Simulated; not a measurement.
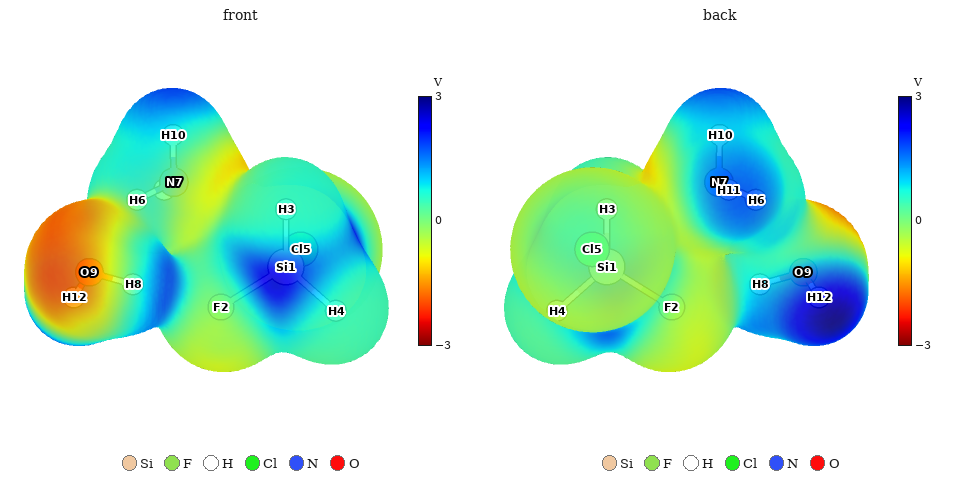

ClFH$_{2}$Si···NH$_{3}$···H$_{2}$O. The electrostatic potential painted on the density surface at 0.004 e/bohr³, seen from the front and from behind; the colour scale runs from red (negative) to blue (positive).

Not at a stationary point (largest force 0.6 eV/Å).

Computed with RKS PBE-D4/def2-SVP.

Input

```
crystal:
  periodic: [false, false, false]
  atoms:
    - { symbol: Si, position_ang: [-0.0863, 0.0675, -1.4788] }
    - { symbol: F, position_ang: [-0.1067, -1.6159, -0.3951] }
    - { symbol: H, position_ang: [1.2383, -0.4064, -1.8151] }
    - { symbol: H, position_ang: [-1.4828, -0.2717, -1.6491] }
    - { symbol: Cl, position_ang: [-0.0665, 1.8592, -2.5363] }
    - { symbol: H, position_ang: [0.2519, 0.0538, 1.3536] }
    - { symbol: "N", position_ang: [0.0861, 0.9977, 0.4176] }
    - { symbol: H, position_ang: [0.1752, -1.5493, 0.7726] }
    - { symbol: O, position_ang: [0.3365, -1.0774, 1.9416] }
    - { symbol: H, position_ang: [0.8895, 1.6084, 0.401] }
    - { symbol: H, position_ang: [-0.7349, 1.5563, 0.6005] }
    - { symbol: H, position_ang: [-0.5003, -1.2221, 2.3875] }
basis:
  gaussian: { orbitals: def2-SVP }
hamiltonian:
  xc: pbe
  dispersion: d4
relax:
  f_tol: 0.15
  max_steps: 25
  restrain:
    - { distance: [0, 6], at: 3.12, k: 30.0 }
    - { distance: [5, 8], at: 2.27, k: 30.0 }
    - { distance: [7, 1], at: 2.18, k: 30.0 }
    - { distance: [0, 1], at: 1.68, k: 30.0 }
    - { distance: [5, 6], at: 1.02, k: 30.0 }
    - { distance: [7, 8], at: 0.97, k: 30.0 }
output:
  orbitals: {}
```

Run with:

```sh
dft run input.yaml --threads 2 --pin off --max-ram 3072MiB --backend cpu --events-out ev --progress --plain --runs-dir out
```

The fields are those of the run's last geometry, not of the input's.

Which sites attract a positive test charge, and which a negative one?

A positive charge is drawn to the negative regions and a negative charge to the positive ones. The most negative region (about −1.9 V) lies over O9, the most positive (about +2.7 V) over H12. Cl5 shows a σ-hole: about +0.2 V at the tip opposite its bond, against about −0.3 V on its flanks. O9 is a likely acceptor of a hydrogen bond.

The PBE-D4/def2-SVP relaxation behind this (12 atoms in its input) took 37 s of wall time on 2 threads of Intel Xeon Platinum 8488C (Sapphire Rapids), with a peak memory of 0.2 GiB. The host was shared, and the program was a development build.
